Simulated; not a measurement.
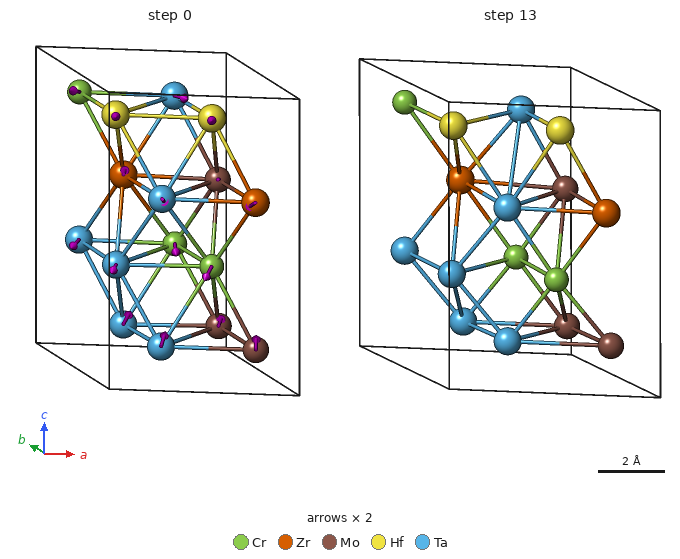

The structure of a crystal of Hf2Zr2Ta6Cr3Mo3 (a generated structure, set up in P1) (coarse preliminary run) before (left) and after (right) a relaxation, at one scale. The purple arrows give the displacements (the part carried along by the change of the cell is left out), magnified 2 times.

The picture is a ball-and-stick view of the cell of the calculation, seen slightly off an axis.

Case: elements placed on the hcp lattice at random.

The calculation used DFT PBE, scalar-relativistic, plane waves, PAW. Set-up: plane-wave cutoff 420 eV; k-point mesh 3 × 3 × 2; occupations gaussian; smearing width 0.1 eV; mesh shifted by (0, 0, 0.5); collinear spin; cell and atoms relaxed; force threshold 0.04 eV/Å; at most 50 steps.

**Summarise the run.**

The run was cut off at its time limit before the relaxation converged, so the last structure is only a point on the way. The energy falls by 305 meV per atom in 13 geometry steps. Largest force component: 1.4 eV/Å at the start, 0.08 eV/Å at the end. Pressure: 3.43 GPa at the start and 0.13 GPa at the end. The largest moves relative to the cell, 0.52 Å, are those of Hf and Ta atoms. Largest moves by element: Hf 0.52 Å, Ta 0.52 Å, Zr 0.47 Å, Mo 0.47 Å, Cr 0.43 Å. Cell: a 5.899 → 6.570 Å (+11.4 %), b 5.899 → 5.846 Å (−0.9 %), c 9.438 → 9.151 Å (−3.0 %), α 90.0° → 90.4°, γ 120.0° → 126.7°. Volume −1.0 %. Some distances before and after: Mo–Ta 4.167 → 3.184 Å, Ta–Zr 4.140 → 3.196 Å, Hf–Ta 4.146 → 3.211 Å, Mo–Ta 4.100 → 3.187 Å. New bonds form, among them: Hf–Ta (4.15 → 3.21 Å), Hf–Zr (4.14 → 3.26 Å), Ta–Ta (4.13 → 3.38 Å), Ta–Zr (4.14 → 3.20 Å). The space group stays P1 (No. 1). The program noted that the starting moments weren't kept.

Run time: the PBE cell relaxation behind this (16 atoms in its input) was stopped at its time limit after 12 min of wall time on 4 threads of Intel Xeon 6975P-C (Granite Rapids), with a peak memory of 1.7 GiB. Command: `dft run input.yaml --threads 4 --pin off --max-ram 9216MiB --backend cpu --events-out ev --progress --plain --runs-dir out`. The host was shared with other jobs. The program was a development build.
